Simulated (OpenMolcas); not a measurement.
**One shape, several levels: [GeH5]− (SMILES [H][Ge-]([H])([H])([H])[H])**

Wanted: a comparison of 3 runs (HF/cc-pVDZ, PBE0/def2-SVP, CCSD[T]/6-31G) of [GeH5]−. 

The results are computed with OpenMolcas 26.06.

**1. Starting point**

[GeH5]− has 6 atoms, charge -1, and is taken as a singlet. SMILES: `[H][Ge-]([H])([H])([H])[H]`. Geometry: a GFN2-xTB relaxation, a rough one for these elements and not checked as a minimum.

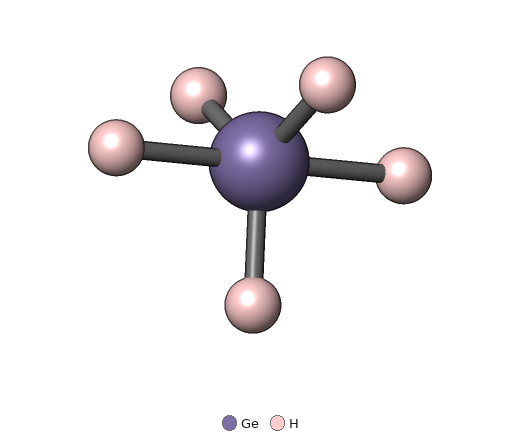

Viewed from a chosen angle; germanium purple, hydrogen pink.

**2. Energy and forces at HF/cc-pVDZ (run 1)**

test.input

```
&GATEWAY
  BasLib = $CurrDir
  Coord
  6
  bohr
  Ge     0.00032125    -0.00198421     0.01245330
  H     -0.04437077    -0.01084703     3.34233970
  H      0.04157397     0.01785791    -3.35401821
  H      2.86274611     0.02076809     0.02961201
  H     -1.44949553     2.46442963     0.00009449
  H     -1.41075614    -2.49024329    -0.03048128
  Basis = cc-pVDZ
  Group = NoSym

&SEWARD

&SCF
  Charge = -1
  Thresholds = 1e-10 1e-07 1e-07 1e-05
  PrOrbitals = 1 2

&ALASKA
```

The basis set cc-pVDZ is read from a file made from the Basis Set Exchange's data (not shown).

Launch:

```bash
export MOLCAS_MEM=1860
pymolcas test.input > test.log
```

What it wrote:

```text
--- Start Module: gateway ---
[...]
--- Stop Module: gateway /rc=_RC_ALL_IS_WELL_ ---
[...]
      Basis functions           52
[...]
--- Start Module: scf ---
[...]
       Convergence after  13 Iterations
[...]
::    Total SCF energy                              -2078.1327773164
[...]
      Total spin, S                                     0.0000000000
[...]
      Total electronic charge=   38.000000
      Total            charge=   -1.000000
[...]
      Dipole Moment (debye):
      Origin of the operator (angstrom)=    0.0002   -0.0010    0.0061
                   X=  5.7973E-04               Y= -1.3835E-02               Z=  1.5068E-01           Total=  1.5132E-01
      Center of Charge (angstrom)
[...]
--- Stop Module: scf /rc=_RC_ALL_IS_WELL_ ---
[...]
--- Start Module: alaska ---
[...]
 *              Molecular gradients               *
 **************************************************
  Irreducible representation: a
 ------------------------------------------------------------------------------------------
                              X                       Y                       Z
 ------------------------------------------------------------------------------------------
  GE1              -1.88811260562197E-04   -3.65218965390747E-04    1.48061552413550E-03
  H2               -2.15842549089226E-04    2.94496720301302E-04   -8.09198768586317E-04
  H3                9.15025903091629E-05    4.10002405784073E-05   -4.16170222770074E-04
  H4               -1.80565681613816E-02   -8.50481205770942E-05   -5.17308101497351E-04
  H5                9.34764497587270E-03   -1.58925566851327E-02    2.04904556716404E-04
  H6                9.02207440484970E-03    1.60073268101897E-02    5.71570120167092E-05
 ------------------------------------------------------------------------------------------
--- Stop Module: alaska /rc=_RC_ALL_IS_WELL_ ---
[...]
```

Run time: 4.5 s. Hardware: 1 thread of Intel Xeon Platinum 8488C (Sapphire Rapids), shared host; peak memory 0.39 GiB.

**3. Energy and forces at PBE0/def2-SVP (run 2)**

run.input

```
* GeH5 Kohn-Sham DFT

&GATEWAY
  BasLib = $CurrDir
  Coord
  6
  angstrom
  Ge       0.000170      -0.001050       0.006590
  H       -0.023480      -0.005740       1.768690
  H        0.022000       0.009450      -1.774870
  H        1.514900       0.010990       0.015670
  H       -0.767040       1.304120       0.000050
  H       -0.746540      -1.317780      -0.016130
  Basis = def2-SVP
  Group = NoSym

&SEWARD
  GridInput
  Grid=UltraFine
  End of Grid

&SCF
  Charge = -1
  KSDFT = PBE0
  Thresholds = 1e-10 1e-07 1e-07 1e-05
  PrOrbitals = 1 2

&ALASKA
```

The basis set def2-SVP is read from a file made from the Basis Set Exchange's data (not shown).

Launch:

```bash
export MOLCAS_MEM=1860
pymolcas run.input > run.log
```

What it wrote:

```text
--- Start Module: gateway ---
[...]
--- Stop Module: gateway /rc=_RC_ALL_IS_WELL_ ---
[...]
      Basis functions           57
[...]
--- Start Module: scf ---
[...]
       Convergence after  14 Iterations
[...]
::    Total KS-DFT energy                           -2079.3928175545
[...]
      Total spin, S                                     0.0000000000
[...]
      Total electronic charge=   38.000000
      Total            charge=   -1.000000
[...]
      Dipole Moment (debye):
      Origin of the operator (angstrom)=    0.0002   -0.0010    0.0061
                   X=  3.1503E-04               Y= -1.2107E-02               Z=  1.3374E-01           Total=  1.3428E-01
      Center of Charge (angstrom)
[...]
--- Stop Module: scf /rc=_RC_ALL_IS_WELL_ ---
[...]
--- Start Module: alaska ---
[...]
 *              Molecular gradients               *
 **************************************************
  Irreducible representation: a
 ------------------------------------------------------------------------------------------
                              X                       Y                       Z
 ------------------------------------------------------------------------------------------
  GE1              -2.04664614437829E-04   -3.13016425478371E-04    1.63481201163623E-03
  H2               -2.11680878344202E-04    2.56816324559569E-04    8.72261379302408E-04
  H3                1.00739755144671E-04    5.07900735161326E-05   -2.23760869069478E-03
  H4               -1.92892089034027E-02   -1.07255450287259E-04   -5.03434103159720E-04
  H5                9.96310569246805E-03   -1.69400402188202E-02    1.64049582002907E-04
  H6                9.64170894860183E-03    1.70527056965115E-02    6.99198209012514E-05
 ------------------------------------------------------------------------------------------
--- Stop Module: alaska /rc=_RC_ALL_IS_WELL_ ---
[...]
```

Wall time 18 s (1 thread of Intel Xeon Platinum 8488C (Sapphire Rapids), shared host); peak memory 0.39 GiB.

**4. The energy at CCSD[T]/6-31G (run 3)**

mol.inp

```
* GeH5 CCSD[T]

&GATEWAY
 Coord
 6
 bohr
 Ge     0.00032125    -0.00198421     0.01245330
 H     -0.04437077    -0.01084703     3.34233970
 H      0.04157397     0.01785791    -3.35401821
 H      2.86274611     0.02076809     0.02961201
 H     -1.44949553     2.46442963     0.00009449
 H     -1.41075614    -2.49024329    -0.03048128
 Basis=6-31G
 Group=NoSym

&SEWARD

&SCF
 Charge=-1
 PrOrbitals=1 2

&RASSCF
 FileOrb=$Project.ScfOrb
 Spin=1
 Nactel=0 0 0
 Inactive=19
 Ras2=0
 OutOrbitals=Canonical
 OrbListing=Few

&MOTRA
 JobIph
 Frozen=9

&CCSDT
 CCT
 Triples=1
 Iterations=50
 Accuracy=0.0001
 Extrapolation=5 4
```

Launch:

```bash
export MOLCAS_MEM=800
pymolcas mol.inp > mol.log
```

What it wrote:

```text
--- Start Module: gateway ---
[...]
--- Stop Module: gateway /rc=_RC_ALL_IS_WELL_ ---
[...]
      Basis functions           39
[...]
       Convergence after  12 Iterations
[...]
::    Total SCF energy                              -2077.7990469335
[...]
      Total spin, S                                     0.0000000000
[...]
      Number of active orbitals                  0
[...]
      Spin quantum number                      0.0
[...]
      Active orbitals                            0
[...]
      Number of CSFs                             1
[...]
      Number of root(s) required                 1
[...]
      Convergence after  4 iterations
[...]
      Natural orbitals and occupation numbers for root  1
      ************************************************************************************************************************
      *                                                    Final results                                                     *
      ************************************************************************************************************************
[...]
::    RASSCF root number  1 Total energy:  -2077.79904693
[...]
      Total electronic charge=   38.000000
      Total            charge=   -1.000000
[...]
      Dipole Moment (debye):
      Origin of the operator (angstrom)=    0.0002   -0.0010    0.0061
                   X=  5.0968E-04               Y= -1.4580E-02               Z=  1.5782E-01           Total=  1.5849E-01
      Center of Charge (angstrom)
[...]
--- Start Module: motra ---
[...]
      *** WARNING: Default frozen orbitals is overwritten by user input.
      *** Default values:  15
[...]
--- Stop Module: motra /rc=_RC_ALL_IS_WELL_ ---
--- Start Module: ccsdt ---
[...]
      Convergence after                     7  Iterations
      Total energy (diff) :   -2078.04088412      -0.00004361
[...]
       CCSD     =     -2078.0408841224048
[...]
--- Stop Module: ccsdt /rc=_RC_ALL_IS_WELL_ ---
[...]
```

Run time: 4.2 s. Hardware: 1 thread of Intel Xeon Platinum 8488C (Sapphire Rapids), shared host; peak memory 0.23 GiB.

**5. Overview of the runs**

```
run          level  integration grid      task  SCF convergence threshold   energy (Eh)  HOMO energy (eV)  LUMO energy (eV)  HOMO–LUMO gap (eV)  wall time
  1     HF/cc-pVDZ                 –  gradient                      1e-10  -2078.132777             -1.96             10.16               12.12      4.5 s
  2  PBE0/def2-SVP         UltraFine  gradient                      1e-10  -2079.392818              0.72              7.32                6.60       18 s
  3  CCSD[T]/6-31G                 –    energy                          –  -2078.044052             -1.76              9.62               11.37      4.2 s
```

**6. Summary of results**

```
                                                    quantity           value
                                         run 3: total energy  -2078.04405 Eh
                  run 3: HOMO energy (Hartree–Fock orbitals)        -1.76 eV
                  run 3: LUMO energy (Hartree–Fock orbitals)         9.62 eV
run 3: HOMO–LUMO gap (to an unbound level, set by the basis)        11.37 eV
          run 3: correlation energy (9 core orbitals frozen)      -245.0 mEh
```

What this shows: In run 2 the HOMO lies above zero, so the outermost electron may be held by the basis alone. All runs together took 26 s, the longest 18 s.
